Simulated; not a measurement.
# Run report: Si$_{3}$ (charge +1), single-point calculation

System: Si$_{3}$, charge +1, multiplicity 2.
Method: UKS B3LYP-D4/def2-TZVPP.

The geometry comes from this level: PBE0-D4/def2-TZVPP.

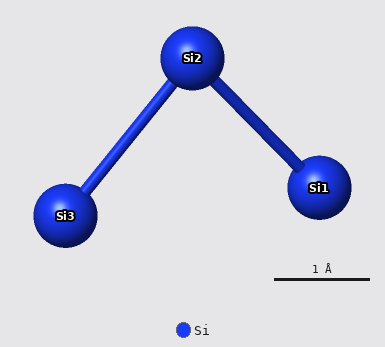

Figure 1. The structure as given in the input (ball-and-stick view, seen at a tilt; atoms are numbered from 1 in the order of the input). Bond lengths as drawn: Si–Si 2.17 Å.

### The input
```yaml
crystal:
  periodic: [false, false, false]
  atoms:
    - { symbol: Si, position_ang: [1.48777692, -0.0330486, 0.04055202] }
    - { symbol: Si, position_ang: [-0.39524089, 1.04498307, -0.01505601] }
    - { symbol: Si, position_ang: [-1.09043603, -1.01113447, -0.02544599] }
magnetization:
  spin_polarized: true
  initial_magnetization: 1
total_charge: 1
basis:
  gaussian: { orbitals: def2-TZVPP }
hamiltonian:
  xc: { name: B3LYP }
  dispersion: d4
```

Machine: 4 threads of Intel Xeon (Granite Rapids), 16 GiB of memory available, shared host.

Run as:
```bash
dft run input.yaml --threads 4 --pin off --max-ram 10240MiB --backend cpu --events-out ev --progress --plain --runs-dir out
```

### What the program printed
```
Engine: dft, x86_64-unknown-linux-gnu
Functional definition: B3LYP
  parameter a0 = 0.2
  parameter ax = 0.72
  parameter ac = 0.81
  exchange = (1 - a0 - ax)*slater_x + ax*b88_x + a0*exact_x
  correlation = (1 - ac)*vwn_rpa_c + ac*lyp_c
873 factors; their error is unknown
mean field evaluation 1: about -23618.8711 eV, gradient 2.6e1 eV
mean field evaluation 2: about -23615.8492 eV, gradient 3.3e1 eV
mean field evaluation 4: about -23623.1378 eV, gradient 2.9e0 eV
mean field evaluation 8: about -23623.2127 eV, gradient 1.1e-1 eV
mean field evaluation 16: about -23623.2426 eV, gradient 2.4e-3 eV
mean field evaluation 32: about -23623.1430 eV, gradient 7.8e-1 eV
mean field -23623.24261803 eV, -868.1381538038 hartree, gradient 5.9e-6 eV, S^2 0.816398; 4 other end points of the search recorded, 0 dependent functions left out
reference -23623.24281390 eV, -868.1381610017 hartree; 21, 20 occupied and 105, 106 virtual orbitals, 873 factors
Total energy: -23623.46384734 eV, -868.1462838309 hartree
```

### Results in brief

| quantity | value |
| --- | --- |
| outcome | converged |
| total energy | −23623.4638 eV |
| mean-field energy | −23623.2428 eV |
| ⟨S²⟩ | 0.816 |
| SCF solution under orbital rotations | stable |
| wall time | 1.8 s (CPU time 6.2 s) |
| peak memory | 0.31 GiB |
